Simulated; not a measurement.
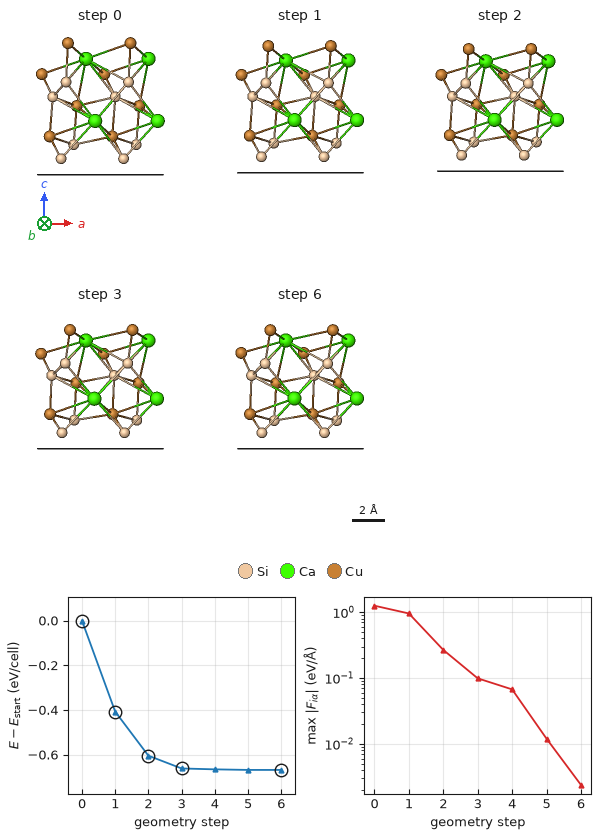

Frames of a relaxation of a slab of composition CaCu₂Si₂, marked on the history of the run. A ball-and-stick model of the 2 × 1 repeat of the cell, outlined in the plane, without the vacuum, seen along the b axis.

Computed with DFT, PAW plane waves, r2SCAN. Set-up: plane-wave cutoff 500 eV; k-point mesh 5 × 4 × 1; occupations fermi dirac; smearing width 0.1 eV; mesh shifted by (0.5, 0, 0); collinear spin; dipole correction; atoms relaxed in a fixed cell; at most 40 steps.

### What happens along the run?

The energy falls by 0.668 eV per cell of the calculation in 6 geometry steps. Largest force component: 1.3 eV/Å at the start, 0.0024 eV/Å at the end. A Cu atom moves most relative to the layer's centre: 0.58 Å at 29° to the normal (−c side). By element the largest moves are Cu 0.58 Å, Si 0.31 Å, Ca 0.17 Å. The cell stays as it was. Among the contacts that change: Cu–Cu 2.996 → 2.564 Å, Ca–Cu 3.303 → 2.933 Å, Cu–Cu 2.969 → 2.621 Å, Ca–Cu 3.372 → 3.091 Å. Among the angles between lasting bonds that change: Si–Cu–Ca 82.1° → 96.5°, Ca–Cu–Ca 125.2° → 136.0°, Si–Si–Cu 122.7° → 130.8°. The program noted that the starting moments weren't kept. Cost: 48 min on 2 threads of Arm Neoverse V1, with other jobs on the host, peak memory 2.4 GiB. From step 0 to 1: a Cu atom moves most (0.19 Å), energy −0.407 eV per cell of the calculation. From step 1 to 2: a Cu atom moves most (0.20 Å), energy −0.197 eV per cell of the calculation. From step 2 to 3: a Cu atom moves most (0.19 Å), energy −57.1 meV per cell of the calculation. From step 3 to 6: a Cu atom moves most (0.05 Å), energy −6.7 meV per cell of the calculation.
